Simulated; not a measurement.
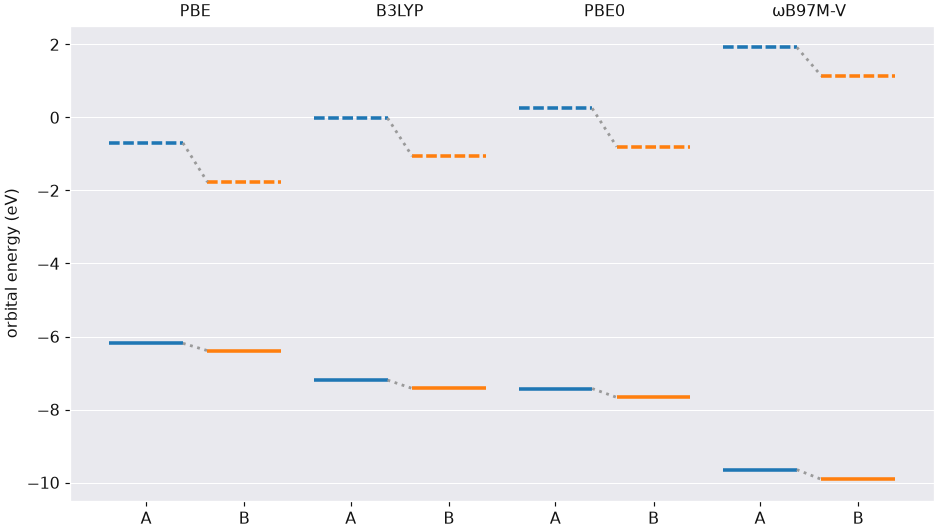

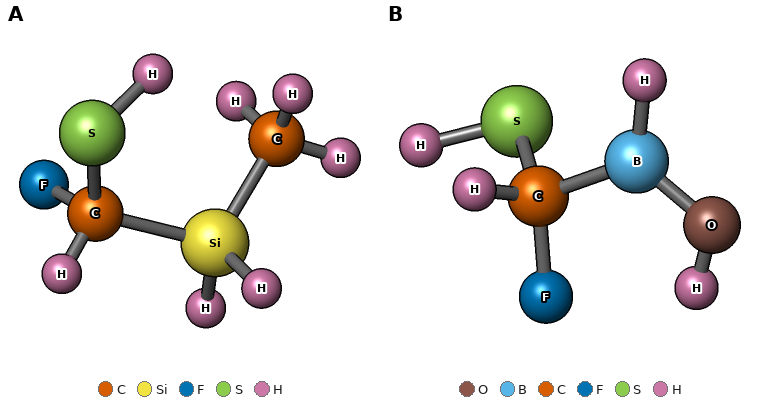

One change: A, C₂H₇FSSi (SMILES C[SiH2][C@H](F)S), becomes B, CH₄BFOS (SMILES OB[C@H](F)S). CH₅Si (bound through Si) on C is replaced by BH₂O (bound through B). HOMO (solid) and LUMO (dashed) computed in def2-TZVPP at PBE0-D4/def2-TZVP geometries, both minima by their frequencies, gas phase. Empty levels above zero depend strongly on the basis.

Q: What does the change do to HOMO and LUMO?

A: PBE: the HOMO falls by 0.20 eV, the LUMO falls by 1.07 eV, and the separation goes from 5.49 to 4.62 eV. B3LYP: the HOMO falls by 0.23 eV, the LUMO falls by 1.04 eV, and the separation goes from 7.18 to 6.36 eV. PBE0: the HOMO falls by 0.24 eV, the LUMO falls by 1.05 eV, and the separation goes from 7.68 to 6.87 eV. ωB97M-V: the HOMO falls by 0.27 eV, the LUMO falls by 0.78 eV, and the separation goes from 11.57 to 11.05 eV.

Q: Do the functionals agree on the effect?

A: They agree on the direction for both levels; the HOMO shift lies between −0.27 and −0.20 eV and the LUMO shift between −1.07 and −0.78 eV, while the separations themselves differ by up to 6.4 eV between functionals.

Known limits of this run: one conformer of each flexible molecule.
